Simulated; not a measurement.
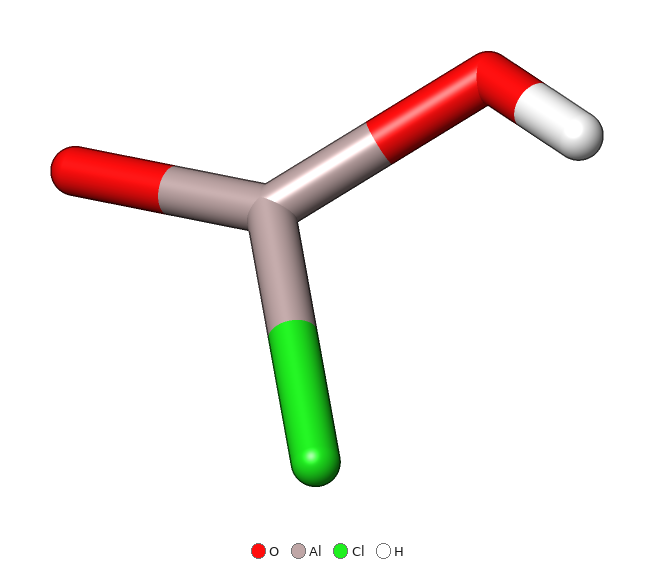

The species has charge −1 and is a spin singlet. The computed structure is the end point of a PBE0-D4/def2-TZVPD optimisation. No frequency run is at hand to confirm it as a minimum. Properties computed with RHF-CCSD(T), frozen core/def2-TZVPPD.

### Estimate the T1 diagnostic.

0.017.

The CCSD(T)/def2-TZVPPD run behind this (5 atoms in its input) took 64 s of wall time on 2 threads of Arm Neoverse V2. The host was shared with other jobs. The program was a development build.
